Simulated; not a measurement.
CH3ClOSi and related structures: several calculations on one system

Part 1: Relaxation

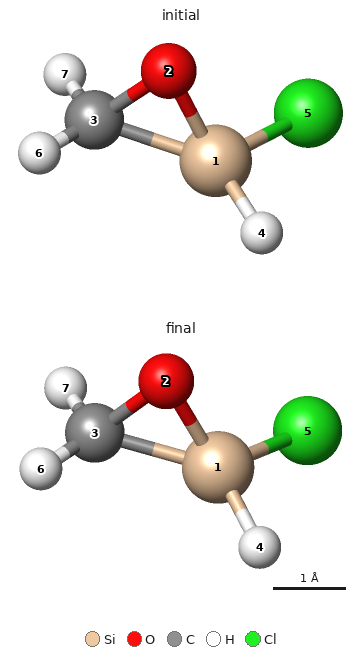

The structure of CH3ClOSi before (top) and after (bottom) a relaxation, at one scale.

Style: ball-and-stick. Shown from a free direction.

It is one of the separated products of a reaction.

These are results of RKS PBE0-D4/def2-TZVP, not measurements. Settings: force threshold 0.005 eV/Å; at most 200 steps.

What changed between the two?

Answer. Si1 moves most after the best rigid fit: 0.11 Å. By element the largest moves are Si 0.11 Å, O 0.06 Å, Cl 0.06 Å, H 0.06 Å, C 0.01 Å. Some distances before and after: Si1–Cl5 2.058 → 2.030 Å, Si1–O2 1.656 → 1.643 Å, O2–C3 1.484 → 1.493 Å, Si1–H4 1.466 → 1.471 Å. Bond angles that change, for instance: O2–Si1–Cl5 111.4° → 118.0°, O2–Si1–H4 113.9° → 118.2°, C3–Si1–H4 128.4° → 125.9°. After 6 geometry steps the energy has fallen by 7.09 kJ/mol. The largest force component goes from 0.78 to 0.0033 eV/Å.

Part 2: Relaxation

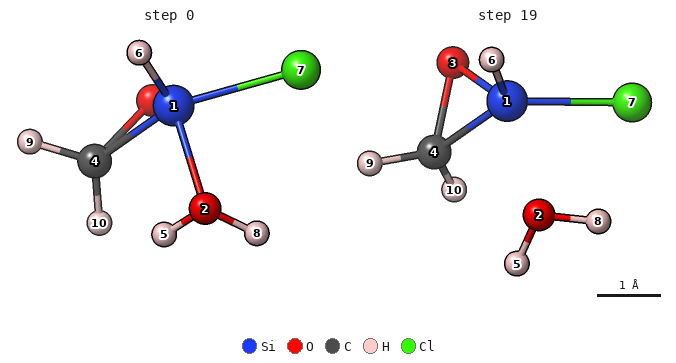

The structure of CH5ClO2Si (started from a transition state, displaced along its imaginary mode) before (left) and after (right) a relaxation, at one scale.

The picture is a ball-and-stick view, seen at a tilt.

All numbers below come from an electronic-structure code, RKS PBE0-D4/def2-TZVP. Settings: force threshold 0.005 eV/Å; at most 200 steps.

Q: Summarise the run.

A: H10 moves most after the best rigid fit: 0.90 Å. Largest moves by element: H 0.90 Å, O 0.88 Å, Cl 0.86 Å, C 0.34 Å, Si 0.19 Å. Some distances before and after: Si1–H5 2.139 → 2.845 Å, Si1–O2 1.968 → 2.443 Å, Si1–Cl7 2.135 → 2.058 Å, O2–H5 0.899 → 0.962 Å. Bond angles that change, for instance: C4–Si1–Cl7 146.0° → 120.9°, C4–Si1–H6 113.2° → 128.4°, O3–Si1–H6 127.0° → 113.9°. Over 19 geometry steps the energy falls by 63.5 kJ/mol. Largest force component: 4.6 eV/Å at the start, 0.0018 eV/Å at the end. Cost: 68 s on 4 threads of Arm Neoverse V1, on a shared host.

Part 3: Reaction

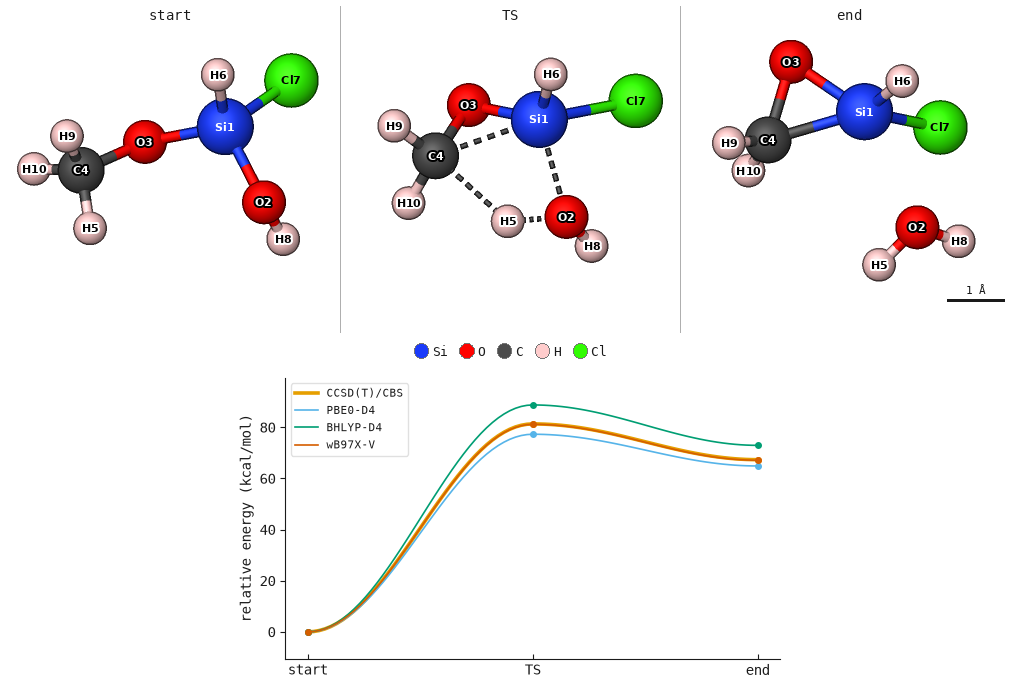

A reaction step of CH5ClO2Si, with its energy diagram. Style: ball-and-stick. Shown face on. Dashed sticks mark bonds that form or break.

Stationary points at PBE0-D4/def2-TZVP, single-point energies with CCSD(T)/CBS, PBE0-D4, BHLYP-D4, wB97X-V (def2-TZVPP where no basis is named). The energies are electronic, without zero-point or thermal terms, and both ends are the minima reached downhill from the saddle, with any fragments still in contact. CCSD(T)/CBS stands for a frozen-core estimate: MP2 correlation extrapolated from def2-TZVPP and def2-QZVPP, CCSD(T) minus MP2 from the smaller set.

### What happens, and what does it cost?

Counted by bonded pieces, the start holds CH₅ClO₂Si and the end holds CH₃ClOSi + H₂O. From the start over the saddle to the end, bonds form: Si1–C4 (2.68 → 1.96 → 1.80 Å), O2–H5 (3.15 → 1.05 → 0.96 Å). Bonds break: Si1–O2 (1.63 → 1.85 → 2.44 Å), C4–H5 (1.09 → 1.79 → 3.12 Å). The saddle has one imaginary mode, 637i cm⁻¹. With CCSD(T)/CBS the barrier is 81.3 kcal/mol from the start and 14.0 kcal/mol from the end, and the end lies 67.3 kcal/mol above the start. By Pauling bond orders of the changing bonds the saddle lies closer to the end, the higher end, as Hammond's postulate suggests.

```
      level  barrier from the start (kcal/mol)  barrier from the end (kcal/mol)  the end less the start (kcal/mol)
CCSD(T)/CBS                               81.3                             14.0                               67.3
    PBE0-D4                               77.3                             12.4                               64.9
   BHLYP-D4                               88.7                             15.8                               72.9
    wB97X-V                               81.2                             14.0                               67.1
```

Against CCSD(T)/CBS, wB97X-V comes closest on the barrier from the start (−0.2 kcal/mol) and BHLYP-D4 misses most (+7.4 kcal/mol).

Part 4: Reaction

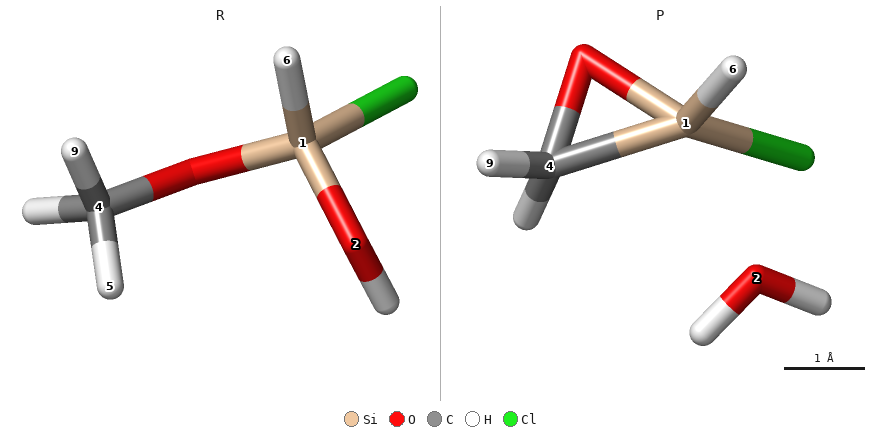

Reactant (R) and product (P) of one elementary step of CH$_{5}$ClO$_{2}$Si. Style: stick. Shown face on.

Stationary points at PBE0-D4/def2-TZVP, single-point energies with PBE0-D4 (def2-TZVPP where no basis is named). The energies are electronic, without zero-point or thermal terms, and both ends are the minima reached downhill from the saddle, with any fragments still in contact.

R:
```xyz
10

Si    0.0348    1.0599    0.3704
O     1.4987    0.7512    1.0167
O    -0.4032    0.0002   -0.7819
C    -0.5911   -1.3804   -0.5437
H     0.3543   -1.8711   -0.2934
H    -0.9048    1.0550    1.5047
Cl    0.0270    2.8766   -0.5624
H     2.2773    0.8897    0.4743
H    -1.3034   -1.5538    0.2702
H    -0.9898   -1.8272   -1.4550
```

P:
```xyz
10

Si   -0.5542    0.6326    0.1018
O     1.6241    0.0701    1.0529
O    -1.9434    0.1816   -0.6792
C    -0.9784   -0.9456   -0.6449
H     1.8616   -0.7689    0.6464
H    -0.7663    1.0735    1.4841
Cl    0.4770    2.0610   -0.9623
H     2.2496    0.7180    0.7116
H    -1.3437   -1.7977   -0.0726
H    -0.6265   -1.2246   -1.6378
```

Predict the saddle point between them and the barrier.

Answer. Counted by bonded pieces, R holds CH₅ClO₂Si and P holds CH₃ClOSi + H₂O. From R over the saddle to P, bonds form: Si1–C4 (2.68 → 1.96 → 1.80 Å), O2–H5 (3.15 → 1.05 → 0.96 Å). Bonds break: Si1–O2 (1.63 → 1.85 → 2.44 Å), C4–H5 (1.09 → 1.79 → 3.12 Å). The saddle has one imaginary mode, 637i cm⁻¹. With PBE0-D4 the barrier is 77.3 kcal/mol from R and 12.4 kcal/mol from P, and P lies 64.9 kcal/mol above R. By Pauling bond orders of the changing bonds the saddle lies closer to P, the higher end, as Hammond's postulate suggests.

Saddle geometry:

```xyz
10

Si   -0.3080    0.7559    0.2318
O     1.3969    0.1397    0.6158
O    -1.0920    0.1851   -1.0700
C    -0.6887   -1.0710   -0.3588
H     0.9312   -0.7587    0.3305
H    -0.9770    0.9387    1.5254
Cl    0.3574    2.6618   -0.2937
H     2.1156    0.4552    0.0496
H    -1.5622   -1.5862    0.0414
H    -0.1732   -1.7204   -1.0721
```

The saddle point in the same view, with dashed sticks for the bonds that form or break:

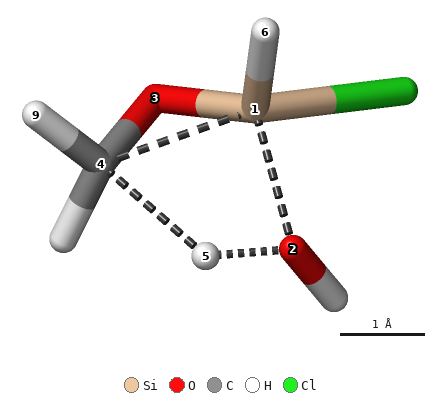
